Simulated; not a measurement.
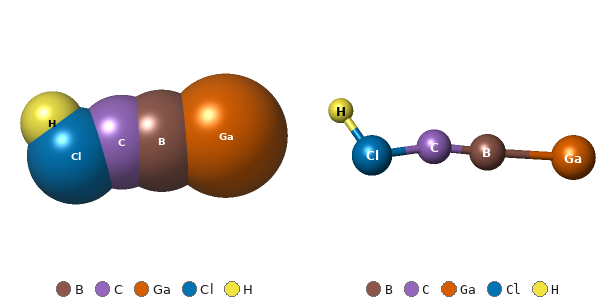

The same structure drawn twice, from different directions.

**What is the molecular formula?**

CHBClGa, 5 atoms: 1 carbon, 1 hydrogen, 1 boron, 1 chlorine and 1 gallium.

**Count the bonded pairs by element.**

1 C–B, 1 B–Ga, 1 C–Cl, 1 Cl–H. Sticks follow a distance rule.

More results for the same structure follow; atom numbers are the same in all pictures, views and colours differ. The geometry was computed by an optimisation with PBE0-D4/def2-TZVP. No frequency run is at hand to confirm it as a minimum.

## Geometry

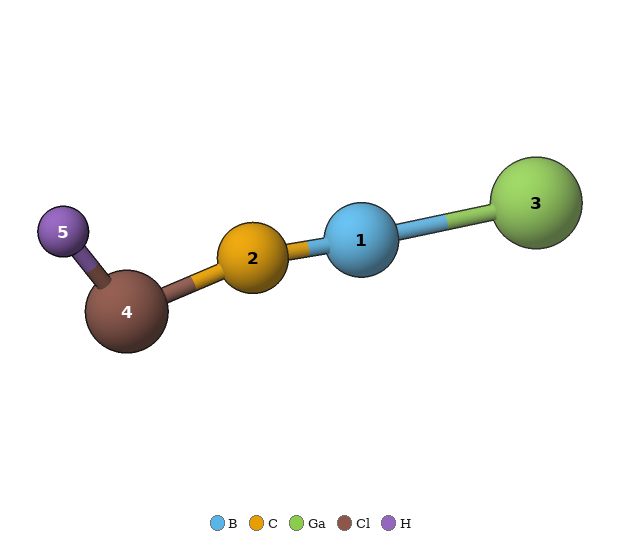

Atoms carry their numbers in the input. No frequency run is at hand to confirm it as a minimum.

Give these bond angles: C2–B1–Ga3, B1–C2–Cl4, C2–Cl4–H5.

```csv
angle,degrees
C2–B1–Ga3,177.4
B1–C2–Cl4,165.7
C2–Cl4–H5,109.4
```

## Electronic properties

No frequency run is at hand to confirm it as a minimum. Properties computed with RKS PBE0-D4/def2-TZVPP.

**Give the LUMO energy (Kohn–Sham orbital) at this level.**

−1.83 eV.

**Estimate the HOMO energy (Kohn–Sham orbital).**

−5.33 eV.

## Dipole moment

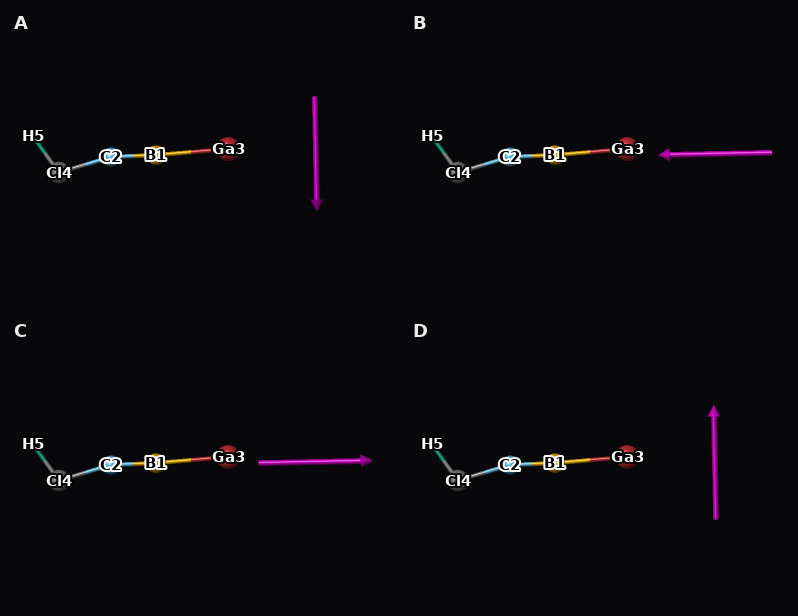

The same molecule four times, each with an arrow. No frequency run is at hand to confirm it as a minimum. Level of theory: RKS PBE0-D4/def2-TZVP.

**Which arrow points along the dipole moment, from the negative to the positive end?**

B. The dipole moment is 4.76 D; it points from the side of Ga3 to the side of H5 (the outermost atoms at the two ends).

## Charges

The questions are on Mulliken charges. No frequency run is at hand to confirm it as a minimum. Properties computed with RKS PBE0-D4/def2-TZVP.

Give the Mulliken charges atom by atom.

| atom | value (e) |
| --- | --- |
| B1 | −0.27 |
| C2 | −0.19 |
| Ga3 | 0.04 |
| Cl4 | 0.20 |
| H5 | 0.22 |

Mulliken values depend strongly on the basis set and can even reverse the polarity of a bond.

Wall time of the runs with 5 atoms in the input: PBE0-D4/def2-TZVPP, 3.6 s; PBE0-D4/def2-TZVP, 52 s. They ran on 2 threads of Arm Neoverse V1. Launch command: `dft run in.yaml --threads 2 --pin off --events-out ev --progress --plain --max-ram 4352MiB`. This isn't a like-for-like benchmark. The hosts were shared with other jobs. The program was a development build.
